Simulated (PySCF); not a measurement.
**C$_{5}$H$_{20}$F$_{2}$O$_{3}$Si$_{5}$: one change and its effect**

System: C$_{5}$H$_{20}$F$_{2}$O$_{3}$Si$_{5}$, SMILES C[Si@H](CC[Si](F)(F)CC[Si@H](O)O[SiH3])O[SiH3].
Method of the first run: GIAO X3LYP/6-31G* NMR shielding, non-relativistic, gas phase (PySCF 2.14.0).

The geometry comes from this level: GFN2-xTB. Text and figures count atoms from 1; the logs count them from 0 in places.

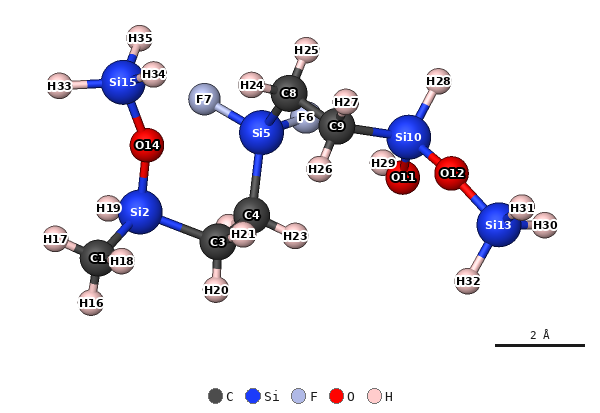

The structure as given in the input (ball-and-stick view, seen at a tilt; atoms are numbered from 1 in the order of the input). Bond lengths as drawn: C–C 1.53 Å, C–H 1.08 to 1.09 Å, C–Si 1.89 to 1.90 Å, F–Si 1.61 to 1.63 Å, H–O 0.95 Å, H–Si 1.46 to 1.47 Å and O–Si 1.62 to 1.63 Å.

## Input, the first run
```
{"job": {"xc": "X3LYP", "basis": "6-31G*", "kind": "nmr", "pop": false}, "charge": 0, "multiplicity": 1}
C      3.903089    -1.988213    -0.897522
Si     2.909879    -0.955315     0.345788
C      1.130819    -1.617999     0.478323
C      0.325426    -1.028770     1.641052
Si     0.122365     0.849361     1.634234
F     -0.936147     1.179409     2.831599
F      1.398017     1.581563     2.291713
C     -0.430131     1.772519     0.084009
C     -1.486906     1.051999    -0.761703
Si    -3.156709     0.806332     0.110502
O     -3.084267    -0.133694     1.430874
O     -4.093814     0.012844    -0.940419
Si    -5.166325    -1.134454    -1.334006
O      2.794620     0.569404    -0.205949
Si     3.369548     1.999365    -0.714572
H      4.040588    -3.006527    -0.549962
H      4.887147    -1.558128    -1.054205
H      3.409834    -2.033425    -1.864250
H      3.575827    -0.905821     1.651974
H      1.160225    -2.702964     0.594109
H      0.600064    -1.425909    -0.455880
H      0.805168    -1.317739     2.579977
H     -0.667818    -1.485725     1.649198
H      0.449710     1.966383    -0.533075
H     -0.821952     2.749883     0.378268
H     -1.094495     0.084755    -1.080864
H     -1.647933     1.624849    -1.676225
H     -3.826643     2.073463     0.397017
H     -2.664352     0.183378     2.226317
H     -6.245406    -1.149992    -0.348235
H     -5.627512    -0.713635    -2.655925
H     -4.468766    -2.419916    -1.375405
H      4.823812     1.908835    -0.849520
H      2.735222     2.209197    -2.018845
H      2.966386     2.987244     0.279239
```

The first line tells a small driver script what to run in PySCF; the rest is the geometry in Å.

Command:
```bash
OMP_NUM_THREADS=1 python <driver script> task.json out
```

Hardware: 1 CPU thread, shared host.

## Output, shortened to warnings, some set-up lines, iterations and results (the first run)
```
coarse grid: 31384 points
[...]
cycle   1  E = -2074.9684853155  dE =  1.599e+00  |g| = 1.565e+00  |ddm| = 5.273e+00
cycle   2  E = -2074.2884489872  dE =  6.800e-01  |g| = 2.456e+00  |ddm| = 3.180e+00
cycle   3  E = -2075.4196950363  dE = -1.131e+00  |g| = 2.356e-01  |ddm| = 2.176e+00
cycle   4  E = -2075.4307171048  dE = -1.102e-02  |g| = 8.676e-02  |ddm| = 2.646e-01
cycle   5  E = -2075.4322863357  dE = -1.569e-03  |g| = 1.868e-02  |ddm| = 7.627e-02
cycle   6  E = -2075.4323490100  dE = -6.267e-05  |g| = 5.969e-03  |ddm| = 1.859e-02
cycle   7  E = -2075.4323564348  dE = -7.425e-06  |g| = 1.019e-03  |ddm| = 6.003e-03
cycle   8  E = -2075.2799070157  dE = -3.708e-05  |g| = 8.014e-03  |ddm| = 3.000e-02
cycle   9  E = -2075.2798962357  dE =  1.078e-05  |g| = 1.061e-02  |ddm| = 1.720e-02
cycle  10  E = -2075.2799236381  dE = -2.740e-05  |g| = 1.017e-03  |ddm| = 9.696e-03
cycle  11  E = -2075.2799238348  dE = -1.967e-07  |g| = 2.412e-04  |ddm| = 1.036e-03
cycle  12  E = -2075.2799238454  dE = -1.057e-08  |g| = 6.409e-05  |ddm| = 2.441e-04
cycle  13  E = -2075.2799238462  dE = -8.349e-10  |g| = 2.676e-05  |ddm| = 7.432e-05
converged SCF energy = -2075.2799238462

GIAO shielding tensors (ppm)
atom      isotropic    diamagn.    paramagn.     s11        s22        s33       span
  0 C      191.408     250.090     -58.682    181.430    193.192    199.603     18.173
  1 Si     407.753     884.578    -476.826    376.584    417.071    429.604     53.020
  2 C      179.013     253.216     -74.203    169.393    182.577    185.069     15.676
  3 C      179.077     253.938     -74.862    172.956    176.249    188.025     15.069
  4 Si     391.330     882.080    -490.750    350.505    367.626    455.860    105.355
  5 F      327.780     471.156    -143.377    274.019    345.831    363.488     89.469
  6 F      331.409     470.663    -139.254    276.258    340.752    377.217    100.959
  7 C      181.273     255.381     -74.108    174.062    179.630    190.126     16.064
  8 C      178.414     254.831     -76.416    172.180    175.581    187.483     15.302
  9 Si     431.117     882.914    -451.796    410.788    431.264    451.300     40.512
 10 O      288.111     395.554    -107.443    260.651    291.508    312.174     51.523
 11 O      294.746     396.299    -101.554    255.988    291.665    336.583     80.595
 12 Si     437.033     882.279    -445.246    406.629    409.660    494.811     88.182
 13 O      311.568     399.505     -87.937    250.551    333.066    351.085    100.534
 14 Si     433.177     883.007    -449.829    401.900    408.821    488.810     86.910
 15 H       32.743      29.532       3.211     28.276     30.267     39.686     11.409
 16 H       32.243      28.400       3.842     27.611     30.254     38.863     11.252
 17 H       32.388      32.761      -0.373     28.427     31.314     37.422      8.994
 18 H       27.088      31.467      -4.380     24.102     25.493     31.668      7.566
 19 H       31.740      34.129      -2.389     25.814     31.122     38.285     12.472
 20 H       31.602      39.341      -7.739     27.258     32.700     34.849      7.591
 21 H       31.290      32.843      -1.553     26.796     30.384     36.688      9.892
 22 H       30.794      36.528      -5.734     26.103     29.282     36.996     10.892
 23 H       31.158      39.291      -8.133     26.119     29.207     38.147     12.028
 24 H       31.357      33.574      -2.217     27.068     30.421     36.583      9.515
 25 H       31.713      40.247      -8.534     27.000     33.156     34.983      7.984
 26 H       31.576      34.417      -2.841     25.844     30.970     37.914     12.070
 27 H       27.130      30.297      -3.168     23.318     24.885     33.186      9.868
 28 H       30.371      31.856      -1.485     21.261     27.217     42.636     21.375
[...]
```

The second run used a changed input.

## The two runs side by side

```tsv
quantity	the first run	the second run
outcome	converged	converged
total energy (hartree)	−2075.279924	−2074.352645
HOMO (eV)	−7.57	−7.76
LUMO (eV)	0.32	0.41
dipole moment (D)	2.58	2.63
shielding of C1 (ppm)	191.4	195.5
shielding of C3 (ppm)	179.0	184.1
shielding of C4 (ppm)	179.1	183.9
shielding of C8 (ppm)	181.3	186.0
shielding of C9 (ppm)	178.4	183.6
shielding of Si13 (ppm)	437.0	432.2
shielding of Si15 (ppm)	433.2	428.9
SCF iterations	13	14
basis functions	270	270
wall time (shared host)	2.1 min	2 min
```

What was changed in the input?

The change (lines with − go, lines with + come):
```diff
-"xc": "X3LYP"
+"xc": "PBE0"
```

The total energies belong to different methods, so their difference says nothing on which is more stable or more accurate. The HOMO goes from −7.57 to −7.76 eV. The LUMO goes from 0.32 to 0.41 eV. The dipole moment goes from 2.58 to 2.63 D. Of all shieldings, the largest change is that of C9, by +5.2 ppm. The functional changes from X3LYP to PBE0. The SCF takes 14 iterations against 13.

## Output, shortened to warnings, some set-up lines, iterations and results (the second run)
```
coarse grid: 31384 points
[...]
cycle   1  E = -2074.1057116860  dE =  1.560e+00  |g| = 1.429e+00  |ddm| = 5.233e+00
cycle   2  E = -2073.6524855920  dE =  4.532e-01  |g| = 2.109e+00  |ddm| = 2.747e+00
cycle   3  E = -2074.4843594738  dE = -8.319e-01  |g| = 1.910e-01  |ddm| = 1.810e+00
cycle   4  E = -2074.4915264622  dE = -7.167e-03  |g| = 6.937e-02  |ddm| = 2.088e-01
cycle   5  E = -2074.4925367259  dE = -1.010e-03  |g| = 1.468e-02  |ddm| = 6.148e-02
cycle   6  E = -2074.4925759392  dE = -3.921e-05  |g| = 4.449e-03  |ddm| = 1.429e-02
cycle   7  E = -2074.4925800917  dE = -4.153e-06  |g| = 7.210e-04  |ddm| = 4.374e-03
cycle   8  E = -2074.3526084009  dE = -3.924e-05  |g| = 1.245e-02  |ddm| = 3.135e-02
cycle   9  E = -2074.3525782496  dE =  3.015e-05  |g| = 1.722e-02  |ddm| = 2.471e-02
cycle  10  E = -2074.3526450436  dE = -6.679e-05  |g| = 1.471e-03  |ddm| = 1.447e-02
cycle  11  E = -2074.3526454827  dE = -4.391e-07  |g| = 1.878e-04  |ddm| = 1.247e-03
cycle  12  E = -2074.3526454895  dE = -6.766e-09  |g| = 8.342e-05  |ddm| = 2.447e-04
cycle  13  E = -2074.3526454907  dE = -1.255e-09  |g| = 3.256e-05  |ddm| = 8.934e-05
cycle  14  E = -2074.3526454910  dE = -2.119e-10  |g| = 4.680e-06  |ddm| = 2.865e-05
converged SCF energy = -2074.3526454910

GIAO shielding tensors (ppm)
atom      isotropic    diamagn.    paramagn.     s11        s22        s33       span
  0 C      195.500     251.423     -55.923    185.450    197.583    203.466     18.016
  1 Si     406.056     884.525    -478.469    374.237    414.663    429.268     55.031
  2 C      184.131     254.067     -69.937    174.556    187.647    190.190     15.635
  3 C      183.921     254.748     -70.827    177.795    181.247    192.720     14.925
  4 Si     390.680     881.766    -491.086    349.206    366.973    455.861    106.655
  5 F      328.666     470.792    -142.126    274.632    348.693    362.672     88.041
  6 F      332.326     470.226    -137.901    277.236    343.729    376.013     98.777
  7 C      186.016     256.162     -70.147    178.856    184.579    194.612     15.755
  8 C      183.571     255.782     -72.211    177.653    180.683    192.377     14.724
  9 Si     428.649     882.899    -454.250    408.812    429.252    447.884     39.071
 10 O      290.251     395.386    -105.135    262.559    293.458    314.734     52.175
 11 O      298.608     396.312     -97.704    259.293    295.590    340.942     81.650
 12 Si     432.233     882.388    -450.156    400.977    404.028    491.693     90.715
 13 O      315.552     399.453     -83.900    253.283    337.456    355.918    102.636
 14 Si     428.922     883.118    -454.196    396.394    403.490    486.882     90.488
 15 H       32.649      29.481       3.168     27.990     30.065     39.891     11.902
 16 H       32.133      28.365       3.768     27.331     30.050     39.019     11.689
 17 H       32.268      32.508      -0.240     28.109     31.133     37.562      9.454
 18 H       26.879      31.216      -4.337     23.883     25.273     31.480      7.597
 19 H       31.631      34.244      -2.613     25.446     30.880     38.567     13.120
 20 H       31.473      38.651      -7.178     26.906     32.476     35.038      8.131
 21 H       31.165      32.999      -1.834     26.462     30.110     36.923     10.461
 22 H       30.682      36.161      -5.479     25.776     29.030     37.240     11.464
 23 H       31.052      38.857      -7.804     25.798     28.952     38.406     12.608
 24 H       31.239      33.727      -2.488     26.731     30.164     36.822     10.091
 25 H       31.591      39.583      -7.991     26.634     32.959     35.182      8.548
 26 H       31.456      34.468      -3.012     25.483     30.718     38.168     12.685
 27 H       26.932      30.064      -3.131     23.088     24.729     32.979      9.891
 28 H       30.282      31.419      -1.137     20.996     27.049     42.802     21.806
[...]
```

Hardware used for the timed runs behind this: one thread of Arm Neoverse V1. The machines were shared with other jobs.
